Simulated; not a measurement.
# interstitial H in C: molecular dynamics

The plan is to see whether the interstitial stays in its void or moves on. The start is relaxed first. Runs: 300 steps of 0.75 fs at constant energy, with velocities drawn for 1200 K; 300 steps of 0.5 fs under a Langevin thermostat at 840 K. The host cell (diamond) has 16 atoms, cell charge +1; the extra atom is the last.

Method: DFT PBE, plane waves, PAW, scalar-relativistic, no spin polarisation.

### Step 1. The system as given

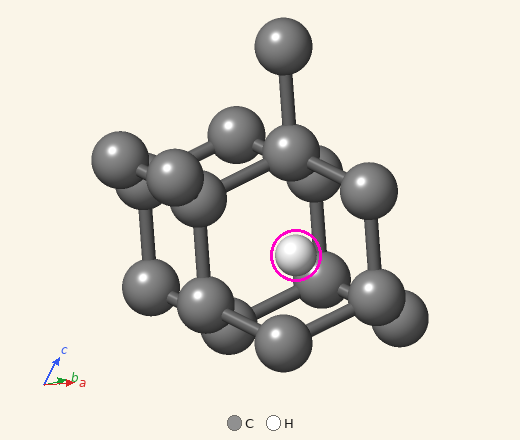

Start, viewed from a free direction; carbon grey, hydrogen white. Each atom of the cell is drawn once, at one copy chosen for all pictures, so bonds across the cell's faces may be missing. Ringed: H17.

As a file:

```
C H
1.0
     0.00000    3.57000    3.57000
     3.57000    0.00000    3.57000
     3.57000    3.57000    0.00000
C H
16 1
Cartesian
  0.0000 0.0000 0.0000
  0.8925 0.8925 0.8925
  1.7850 1.7850 0.0000
  2.6775 2.6775 0.8925
  1.7850 0.0000 1.7850
  2.6775 0.8925 2.6775
  3.5700 1.7850 1.7850
  4.4625 2.6775 2.6775
  0.0000 1.7850 1.7850
  0.8925 2.6775 2.6775
  1.7850 3.5700 1.7850
  2.6775 4.4625 2.6775
  1.7850 1.7850 3.5700
  2.6775 2.6775 4.4625
  3.5700 3.5700 3.5700
  4.4625 4.4625 4.4625
  5.3967 5.3419 5.3052
```

### Step 2. Preparing the start

File input.yaml:

```yaml
accuracy: low
crystal:
  lattice:
    - [0.0, 3.57, 3.57]
    - [3.57, 0.0, 3.57]
    - [3.57, 3.57, 0.0]
  atoms:
    - { symbol: C, position: [0.0, 0.0, 0.0] }
    - { symbol: C, position: [0.125, 0.125, 0.125] }
    - { symbol: C, position: [0.0, 0.0, 0.5] }
    - { symbol: C, position: [0.125, 0.125, 0.625] }
    - { symbol: C, position: [0.0, 0.5, 0.0] }
    - { symbol: C, position: [0.125, 0.625, 0.125] }
    - { symbol: C, position: [0.0, 0.5, 0.5] }
    - { symbol: C, position: [0.125, 0.625, 0.625] }
    - { symbol: C, position: [0.5, 0.0, 0.0] }
    - { symbol: C, position: [0.625, 0.125, 0.125] }
    - { symbol: C, position: [0.5, 0.0, 0.5] }
    - { symbol: C, position: [0.625, 0.125, 0.625] }
    - { symbol: C, position: [0.5, 0.5, 0.0] }
    - { symbol: C, position: [0.625, 0.625, 0.125] }
    - { symbol: C, position: [0.5, 0.5, 0.5] }
    - { symbol: C, position: [0.625, 0.625, 0.625] }
    - { symbol: H, position: [0.7353546, 0.7506939, 0.7609734] }
total_charge: 1
basis:
  ecutwfc: 420.0
kpoints:
  mp_grid: { grid: [2, 2, 2] }
hamiltonian:
  xc: pbe
scf:
  occupations: { method: fermi_dirac, width: 0.02 }
  lower_state_search: "off"
relax:
  f_tol: 0.08
  max_steps: 25
  adjacent_minimum: "off"
output:
  write_density: true
  write_potential: true
  elf: true
  volumetric_format: npy
```

Launch:

```console
$ dft run input.yaml --threads 1 --pin off --max-ram 3072MiB --backend cpu --events-out ev --progress --plain --runs-dir out
```

Standard output (excerpt; [...] marks lines left out):

```text
Warning: RAYON_NUM_THREADS=1 ignored (pool sized by the plan → 1); use --threads N
[...]
Pseudopotentials: kind: paw
Pseudopotential: C, paw, valence charge 4, recommended cutoff 420 eV (normal), C.paw
Pseudopotential: H, paw, valence charge 1, recommended cutoff 420 eV (normal), H.paw
Functional definition: PBE
[...]
Crystal: 17 atoms, lattice volume = 90.999 Å³
Basis set: ecut = 420 eV, 1807 PW (Γ), exchange–correlation on 72×72×72 points (8 copies of the dense FFT grid, shifted against one another)
Bands: 49, of which v1, the nominal top of the filled ones, is band 32 counted from 1 (31 counted from 0)
Symmetry: 1 space group operations
Space group: P1 (ITA 1), of the structure as read, at distance tolerance 4.5e-5 Å
k-points: 8
[...]
relax step   1: F+E_penalty+E_count = -4036.71304473 eV  Δ(F+E_penalty+E_count) = +0.000e0 eV  max|allowed force component| = 1.169e0 eV/Å  Δτ_max = 0.0000 Å  (7 SCF iters, dr2 threshold 1.00e-4 eV, accepted)
[...]
relax step   5: F+E_penalty+E_count = -4037.29293232 eV  Δ(F+E_penalty+E_count) = -2.694e-1 eV  max|allowed force component| = 1.261e0 eV/Å  Δτ_max = 0.1927 Å  (5 SCF iters, dr2 threshold 1.00e-4 eV, accepted)
[...]
relax step   6: F+E_penalty+E_count = -4037.57415547 eV  Δ(F+E_penalty+E_count) = -2.812e-1 eV  max|allowed force component| = 7.577e-1 eV/Å  Δτ_max = 0.1950 Å  (5 SCF iters, dr2 threshold 1.00e-4 eV, accepted)
[...]
SCF iter   3: F=—  HF=-4037.678690 eV  |F-HF|=—  |Δ(HF+E_count)|=   3.44e-3  Δρ=7.21e-4  dr2=3.37e-4  ethr=2.08e-5  ⟨swp⟩=2.0  Hψ=621  notcnv=0  defer=80
```

### Step 3. More of the same log: start relaxed

Output, continued:

```text
SCF iter   4: F=—  HF=-4037.678630 eV  |F-HF|=—  |Δ(HF+E_count)|=   5.97e-5  Δρ=1.81e-4  dr2=2.14e-5  ethr=1.56e-7  ⟨swp⟩=9.0  Hψ=2553  notcnv=0
SCF iter   5: F=-4037.678631 eV  HF=-4037.678631 eV  |F-HF|=2.60e-7  |Δ(HF+E_count)|=   9.24e-7  Δρ=4.37e-5  dr2=1.28e-6  ethr=3.34e-8  ⟨swp⟩=10.0  Hψ=2323  notcnv=0
SCF 7 converged in 5 iterations: F = -4037.678631 eV  dr2 = 1.28e-6
relax step   7: F+E_penalty+E_count = -4037.67863065 eV  Δ(F+E_penalty+E_count) = -1.045e-1 eV  max|allowed force component| = 6.459e-1 eV/Å  Δτ_max = 0.1364 Å  (5 SCF iters, dr2 threshold 1.00e-4 eV, accepted)
SCF iter   1: F=—  HF=-4037.724816 eV  |F-HF|=—  |Δ(HF+E_count)|=         —  Δρ=1.39e-2  dr2=1.06e-1  ethr=1.03e-3  ⟨swp⟩=4.0  Hψ=1044  notcnv=0  defer=78
preconditioner: auto → Resta (q_TF=auto, 2.573 Å⁻¹)  ε∞=4.3  [insulator: Δε(μ)=2.638 eV  Ē_g=17.125 eV  σ=0.020 eV  W_gap=1.00  n_scr=26 (ndim 8)  ℏωp=31.1 eV  f_vac=0.000  D(μ)=0.00/eV (n_scr^D=0)  ε∞_Penn≈4.3]
SCF iter   2: F=—  HF=-4037.699584 eV  |F-HF|=—  |Δ(HF+E_count)|=   2.52e-2  Δρ=6.65e-3  dr2=1.97e-2  ethr=1.65e-4  ⟨swp⟩=2.0  Hψ=540  notcnv=0  defer=81
SCF iter   3: F=—  HF=-4037.694510 eV  |F-HF|=—  |Δ(HF+E_count)|=   5.07e-3  Δρ=1.14e-3  dr2=6.11e-4  ethr=3.08e-5  ⟨swp⟩=2.0  Hψ=585  notcnv=0  defer=81
SCF iter   4: F=—  HF=-4037.694443 eV  |F-HF|=—  |Δ(HF+E_count)|=   6.68e-5  Δρ=2.39e-4  dr2=2.65e-5  ethr=1.56e-7  ⟨swp⟩=9.1  Hψ=2590  notcnv=0
SCF iter   5: F=-4037.694448 eV  HF=-4037.694448 eV  |F-HF|=3.17e-7  |Δ(HF+E_count)|=   4.87e-6  Δρ=4.72e-5  dr2=1.57e-6  ethr=4.15e-8  ⟨swp⟩=10.0  Hψ=2343  notcnv=0
SCF 8 converged in 5 iterations: F = -4037.694448 eV  dr2 = 1.57e-6
relax step   8: F+E_penalty+E_count = -4037.69444751 eV  Δ(F+E_penalty+E_count) = -1.582e-2 eV  max|allowed force component| = 7.418e-1 eV/Å  Δτ_max = 0.1197 Å  (5 SCF iters, dr2 threshold 1.00e-4 eV, accepted)
SCF iter   1: F=—  HF=-4037.742800 eV  |F-HF|=—  |Δ(HF+E_count)|=         —  Δρ=6.80e-3  dr2=2.55e-2  ethr=3.64e-4  ⟨swp⟩=3.1  Hψ=885  notcnv=0  defer=81
preconditioner: auto → Resta (q_TF=auto, 2.573 Å⁻¹)  ε∞=4.3  [insulator: Δε(μ)=2.515 eV  Ē_g=17.137 eV  σ=0.020 eV  W_gap=1.00  n_scr=26 (ndim 8)  ℏωp=31.1 eV  f_vac=0.000  D(μ)=0.00/eV (n_scr^D=0)  ε∞_Penn≈4.3]
SCF iter   2: F=—  HF=-4037.736645 eV  |F-HF|=—  |Δ(HF+E_count)|=   6.15e-3  Δρ=3.06e-3  dr2=3.91e-3  ethr=3.99e-5  ⟨swp⟩=2.1  Hψ=602  notcnv=0  defer=81
SCF iter   3: F=—  HF=-4037.735664 eV  |F-HF|=—  |Δ(HF+E_count)|=   9.81e-4  Δρ=7.18e-4  dr2=2.12e-4  ethr=6.10e-6  ⟨swp⟩=2.0  Hψ=543  notcnv=0  defer=81
SCF iter   4: F=—  HF=-4037.735627 eV  |F-HF|=—  |Δ(HF+E_count)|=   3.70e-5  Δρ=1.02e-4  dr2=5.16e-6  ethr=1.56e-7  ⟨swp⟩=9.6  Hψ=2466  notcnv=0
SCF iter   5: F=-4037.735627 eV  HF=-4037.735627 eV  |F-HF|=4.60e-8  |Δ(HF+E_count)|=   3.71e-7  Δρ=2.50e-5  dr2=4.29e-7  ethr=8.07e-9  ⟨swp⟩=9.0  Hψ=2202  notcnv=0
SCF 9 converged in 5 iterations: F = -4037.735627 eV  dr2 = 4.29e-7
relax step   9: F+E_penalty+E_count = -4037.73562735 eV  Δ(F+E_penalty+E_count) = -4.118e-2 eV  max|allowed force component| = 5.355e-2 eV/Å  Δτ_max = 0.0690 Å  (5 SCF iters, dr2 threshold 1.00e-4 eV, accepted)
iter 1 solved again at ethr=6.70e-10 eV; its pass at ethr=3.10e-3 eV (dr2=4.29e-7 eV) is discarded
SCF iter   1: F=—  HF=-4037.735627 eV  |F-HF|=—  |Δ(HF+E_count)|=         —  Δρ=2.50e-5  dr2=4.29e-7  ethr=6.70e-10  ⟨swp⟩=1.0  Hψ=976  notcnv=0  defer=81
preconditioner: auto → Resta (q_TF=auto, 2.573 Å⁻¹)  ε∞=4.3  [insulator: Δε(μ)=2.519 eV  Ē_g=17.137 eV  σ=0.020 eV  W_gap=1.00  n_scr=26 (ndim 8)  ℏωp=31.1 eV  f_vac=0.000  D(μ)=0.00/eV (n_scr^D=0)  ε∞_Penn≈4.3]
SCF iter   2: F=—  HF=-4037.735627 eV  |F-HF|=—  |Δ(HF+E_count)|=   1.02e-7  Δρ=1.35e-5  dr2=1.27e-7  ethr=6.70e-10  ⟨swp⟩=3.0  Hψ=562  notcnv=0  defer=81
SCF iter   3: F=-4037.735627 eV  HF=-4037.735627 eV  |F-HF|=2.18e-10  |Δ(HF+E_count)|=   3.69e-8  Δρ=3.86e-6  dr2=1.21e-8  ethr=1.56e-10  ⟨swp⟩=8.0  Hψ=1883  notcnv=0
SCF 10 converged in 3 iterations: F = -4037.735627 eV  dr2 = 1.21e-8
relax step  10: F+E_penalty+E_count = -4037.73562745 eV  Δ(F+E_penalty+E_count) = -1.004e-7 eV  max|allowed force component| = 5.347e-2 eV/Å  Δτ_max = 0.0000 Å  (3 SCF iters, accepted)
NSCF: frozen V_eff on 8 k-points
the band table was solved once a step of the walk had ended and its energy, with any forces and stress, was formed, with the checks that follow a solve (2305 applications of the Hamiltonian). They found nothing against the state; the energy, forces and stress were not computed again (output.eigenvalues in the input reference)
SCF converged after 3 iterations
Free energy (F): -4037.735627 eV
Harris-Foulkes:  -4037.735627 eV  (|F-HF|=2.18e-10)
Internal energy: -4037.735627 eV  (E = F + TS)
E sigma→0 (E₀):  -4037.735627 eV
Fermi energy:    14.766756 eV
--- Per-component energies (eV) ---
  E_band       = 277.504843
  E_kinetic    = 1477.763016
  E_local      = -979.672545  (includes V_loc(G=0)·N_el)
  E_nonlocal   = 424.941048
  E_hartree    = 213.815563
  E_xc         = -778.406988
  E_vxc        = -966.313730  (∫ρ·V_xc dr)
  E_paw        = -1587.686373  (= ΣΔE_a)
  E_vpaw       = -106.842854  (= ΣTr[D̂ρ^β])
  E_aug_tail   = -0.001115  (compensation charges beyond the density's cutoff)
  E_ewald      = -2808.488233
  E_smearing   = -0.000000  (= −TS)
  E_closure    = -0.000000  (closes the sum)
  E_deformation_potential = 21.846849  (in the stress; not in F)
  Σ components = -4037.735627   (vs F -4037.735627, Δ=0.00e0)
--- Forces (eV/Å), atoms counted from 1 ---
  atom   1  C      0.01474775    -0.01975706    -0.00168818
  atom   2  C     -0.00690975    -0.01103323    -0.01455565
  atom   3  C     -0.01901999    -0.00552679     0.02428543
  atom   4  C     -0.01635616    -0.00930838     0.00054990
  atom   5  C      0.01705776     0.05347035     0.01976270
  atom   6  C      0.01560064     0.02445381     0.04749988
  atom   7  C     -0.00836900     0.01475851    -0.00778996
  atom   8  C     -0.00893577    -0.02239938     0.01720367
  atom   9  C     -0.03175984     0.01368685    -0.04600432
  atom  10  C      0.01451108    -0.03970676    -0.02219172
  atom  11  C      0.03068552     0.01463552    -0.01230390
  atom  12  C     -0.01784765    -0.02364106     0.00264976
  atom  13  C     -0.03925398     0.03179117    -0.02616001
  atom  14  C      0.02336557     0.03883574    -0.02269330
  atom  15  C      0.00178772     0.00127455    -0.00744086
  atom  16  C      0.03653749    -0.03586215     0.04004184
  atom  17  H     -0.00584357    -0.02569605     0.00883138
  max |Σ_I F_I| component: 2.44e-5 eV/Å
--- Band table (eV; the first three rows and the last of 8) ---
  k-point 0: bands = ["-8.3810", "-3.3611", "-2.3967", "-2.3121", "-2.2593", "-1.1726", "-0.2947", "0.0960", "0.1752", "0.5643", "0.6195", "0.6656", "0.7211", "0.8081", "0.8358", "6.3609", "6.9763", "7.0613", "7.1509", "7.2180", "7.2750", "10.2430", "10.3137", "10.3365", "10.5596", "10.6193", "10.7093", "10.7912", "10.8828", "13.2499", "13.3720", "13.5071", "16.0264", "16.9257", "17.8183", "18.0299", "18.3203", "18.3735", "18.8890", "18.9005", "19.3262", "20.9054", "21.3244", "21.6945", "21.7501", "21.8718", "21.9660", "22.0315", "22.2172"]
  k-point 1: bands = ["-7.1015", "-6.2168", "-3.1271", "-2.5365", "-2.1766", "-1.8711", "-1.8172", "-1.7482", "1.5595", "2.3518", "2.6355", "2.7208", "2.7574", "2.8488", "5.5081", "6.0279", "6.5936", "6.7020", "6.8547", "6.8619", "7.0525", "7.1125", "8.0379", "8.3844", "8.4729", "8.6114", "8.7337", "8.7984", "11.2303", "11.6428", "11.7980", "11.8795", "16.8464", "18.8516", "19.1616", "19.5913", "19.6805", "19.7006", "20.5239", "21.0934", "21.4007", "21.4467", "21.5850", "21.7233", "22.9480", "24.2559", "24.5331", "24.7097", "25.1566"]
  k-point 2: bands = ["-7.0959", "-6.2247", "-3.1310", "-2.5406", "-2.1707", "-1.8645", "-1.8182", "-1.7489", "1.5717", "2.3635", "2.6284", "2.7198", "2.7506", "2.8423", "5.5065", "5.9973", "6.6088", "6.7112", "6.8633", "6.8643", "7.0567", "7.1123", "8.0634", "8.3889", "8.4528", "8.5984", "8.7262", "8.7971", "11.2334", "11.6384", "11.7964", "11.8703", "16.8376", "18.8690", "19.2091", "19.5865", "19.6666", "19.6849", "20.5315", "21.1166", "21.3896", "21.4435", "21.5913", "21.7270", "22.9078", "24.2268", "24.5547", "24.6952", "25.1639"]
  k-point 7: bands = ["-6.8977", "-6.4760", "-3.3424", "-2.2977", "-2.1613", "-1.8237", "-1.8175", "-1.7531", "2.1931", "2.2760", "2.3866", "2.4554", "2.7984", "2.8459", "5.1230", "6.3782", "6.4839", "6.7551", "6.8610", "6.9294", "7.0757", "7.1500", "8.1486", "8.1825", "8.3987", "8.5327", "8.6591", "8.7385", "11.5344", "11.6114", "11.6409", "11.6856", "18.1477", "18.9290", "19.2656", "19.4315", "19.5496", "19.5645", "20.7911", "21.0896", "21.2124", "21.2642", "21.4398", "21.6094", "22.2963", "22.8188", "24.8829", "25.1384", "25.1782"]
--- Relaxed structure (10 steps of the walk, 10 accepted, 0 SCFs on fresh bases) ---
  F+E_penalty+E_count = -4037.73562745 eV   max|allowed force component| = 5.347e-2 eV/Å
  atoms:
    - { symbol: C, position: [0.015007846045377004, 0.002233758377969108, -0.010420231340342423] }
    - { symbol: C, position: [0.13648324393082428, 0.12684548861219114, 0.118375367071719] }
    - { symbol: C, position: [0.010171843438734694, 0.00233696976345179, 0.49161687197776616] }
    - { symbol: C, position: [0.13581311991208067, 0.12653473206681154, 0.6157779378514576] }
    - { symbol: C, position: [0.012757716405159741, 0.5008361765287348, -0.009206123966293694] }
    - { symbol: C, position: [0.13211737843374138, 0.6265537863991, 0.11723187106449029] }
    - { symbol: C, position: [0.009337426516368097, 0.49965893861000293, 0.49125520255765015] }
    - { symbol: C, position: [0.13106398750542586, 0.6284748805933482, 0.6154811188509034] }
    - { symbol: C, position: [0.5110796273901699, 0.013284697204592938, -0.007252076380243722] }
    - { symbol: C, position: [0.6415624706586952, 0.12713845714584215, 0.11756780976304149] }
    - { symbol: C, position: [0.5094646097380644, 0.0029643707555517818, 0.4901930796859967] }
    - { symbol: C, position: [0.6367608536054304, 0.12795853514601008, 0.6149705634967418] }
    - { symbol: C, position: [0.49815387459252713, 0.49101538710210846, -0.016550224449275064] }
    - { symbol: C, position: [0.6473294978758101, 0.634691145827759, 0.1270504602378535] }
    - { symbol: C, position: [0.5047499977530414, 0.5007195133338807, 0.49083320888340587] }
    - { symbol: C, position: [0.6349299824455832, 0.6247218273362025, 0.6058727649426631] }
    - { symbol: H, position: [0.5685711237529666, 0.714725235196442, 0.9081757997524652] }
```

It took 24 s on 1 thread of Arm Neoverse V1, shared host; peak memory 0.34 GiB.

The steps of the relaxation:

```
step  energy from step 1 (eV/cell)  largest force component (eV/Å)
   1                        0.0000                          1.1694
   2                       -0.0947                          0.4291
   3                       -0.1507                          0.6073
   4                       -0.3105                          1.2790
   5                       -0.5799                          1.2612
   6                       -0.8611                          0.7577
   7                       -0.9656                          0.6459
   8                       -0.9814                          0.7418
   9                       -1.0226                          0.0535
  10                       -1.0226                          0.0535
```

Step 1 is the start. Step 10 solves the same geometry again.

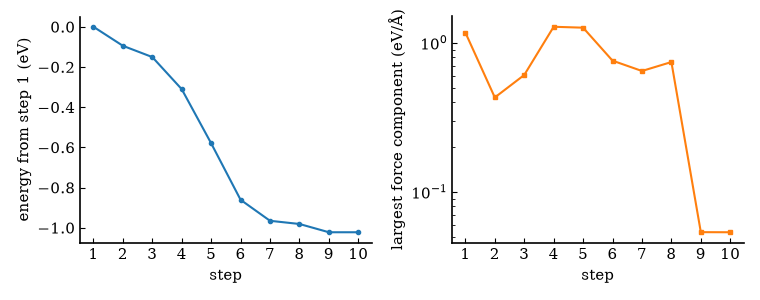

How energy and force went from step to step.

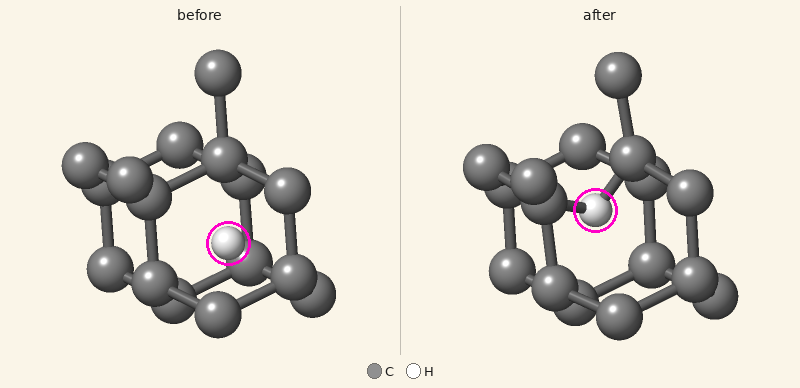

Before and after, at one scale. Each atom of the cell is drawn once, at one copy chosen for all pictures, so bonds across the cell's faces may be missing.

The atom that moved most is H17, by 0.83 Å.

### Step 4. Run 1

300 steps of 0.75 fs at constant energy, with velocities drawn for 1200 K, from the relaxed start.

File input.yaml:

```yaml
accuracy: low
crystal:
  lattice:
    - [0.0, 3.57, 3.57]
    - [3.57, 0.0, 3.57]
    - [3.57, 3.57, 0.0]
  atoms:
    - { symbol: C, position: [0.01500785, 0.00223376, -0.01042023] }
    - { symbol: C, position: [0.13648324, 0.12684549, 0.11837537] }
    - { symbol: C, position: [0.01017184, 0.00233697, 0.49161687] }
    - { symbol: C, position: [0.13581312, 0.12653473, 0.61577794] }
    - { symbol: C, position: [0.01275772, 0.50083618, -0.00920612] }
    - { symbol: C, position: [0.13211738, 0.62655379, 0.11723187] }
    - { symbol: C, position: [0.00933743, 0.49965894, 0.4912552] }
    - { symbol: C, position: [0.13106399, 0.62847488, 0.61548112] }
    - { symbol: C, position: [0.51107963, 0.0132847, -0.00725208] }
    - { symbol: C, position: [0.64156247, 0.12713846, 0.11756781] }
    - { symbol: C, position: [0.50946461, 0.00296437, 0.49019308] }
    - { symbol: C, position: [0.63676085, 0.12795854, 0.61497056] }
    - { symbol: C, position: [0.49815387, 0.49101539, -0.01655022] }
    - { symbol: C, position: [0.6473295, 0.63469115, 0.12705046] }
    - { symbol: C, position: [0.50475, 0.50071951, 0.49083321] }
    - { symbol: C, position: [0.63492998, 0.62472183, 0.60587276] }
    - { symbol: H, position: [0.56857112, 0.71472524, 0.9081758] }
total_charge: 1
basis:
  ecutwfc: 420.0
kpoints:
  mp_grid: { grid: [2, 2, 2] }
hamiltonian:
  xc: pbe
scf:
  occupations: { method: fermi_dirac, width: 0.02 }
  lower_state_search: "off"
md:
  timestep: 0.75
  n_steps: 300
  ensemble: nve
  temperature: 1200.0
  initial_velocities: maxwell_boltzmann
  seed: 973488
```

Launch:

```console
$ dft run input.yaml --threads 1 --pin off --max-ram 3072MiB --backend cpu --events-out ev --progress --plain --runs-dir out
```

Standard output (excerpt; [...] marks lines left out):

```text
Warning: md: disabling space-group detection — thermal motion breaks the input geometry's symmetry, so no spatial operation reduces the k-mesh or symmetrises the density; time reversal is kept, so that k and −k are solved as one point where they differ and the mesh holds both, and exact [...]
Warning: RAYON_NUM_THREADS=1 ignored (pool sized by the plan → 1); use --threads N
[...]
Pseudopotentials: kind: paw
Pseudopotential: C, paw, valence charge 4, recommended cutoff 420 eV (normal), C.paw
Pseudopotential: H, paw, valence charge 1, recommended cutoff 420 eV (normal), H.paw
Functional definition: PBE
[...]
md step     6: t =     4.50 fs  T =   519.5 K  F+E_penalty+E_count = -4036.31823510 eV  E_kin = 1.074478 eV  conserved = -4035.24375690 eV  (3 SCF iters)
[...]
md step     9: t =     6.75 fs  T =   213.4 K  F+E_penalty+E_count = -4035.68225033 eV  E_kin = 0.441253 eV  conserved = -4035.24099726 eV  (3 SCF iters)
[...]
md step    12: t =     9.00 fs  T =   240.9 K  F+E_penalty+E_count = -4035.74080508 eV  E_kin = 0.498153 eV  conserved = -4035.24265200 eV  (3 SCF iters)
md step    13: t =     9.75 fs  T =   312.7 K  F+E_penalty+E_count = -4035.89042559 eV  E_kin = 0.646667 eV  conserved = -4035.24375811 eV  (3 SCF iters)
```

### Step 5. More of the same log: dynamics from the start

The log, continued (excerpt; [...] marks lines left out):

```text
md step    14: t =    10.50 fs  T =   403.0 K  F+E_penalty+E_count = -4036.07850757 eV  E_kin = 0.833536 eV  conserved = -4035.24497187 eV  (3 SCF iters)
[...]
md step    27: t =    20.25 fs  T =   295.0 K  F+E_penalty+E_count = -4035.85277577 eV  E_kin = 0.610076 eV  conserved = -4035.24269959 eV  (3 SCF iters)
[...]
  atom   4  C     -0.31525996    -1.43574376    -0.05197328
  atom   5  C     -0.25830355     0.17019440     2.54359109
  atom   6  C      0.78301513     0.54705381    -3.14581071
  atom   7  C     -2.72019189    -2.64961955     0.91921822
  atom   8  C      2.08896443     1.10954087    -1.72980680
[...]
--- MD trajectory: 300 steps, t = 0.0 → 225.0 fs ---
  final state: T = 618.1 K   F+E_penalty+E_count = -4036.52503956 eV   E_kin = 1.278394 eV
  conserved energy: peak-to-peak 1.319e-2 eV (7.756e-4 eV/atom) over 225.0 fs
```

Run time: 6.3 min. Hardware: 1 thread of Arm Neoverse V1, shared host; peak memory 0.39 GiB.

(Part 1 of 3 ends here.)
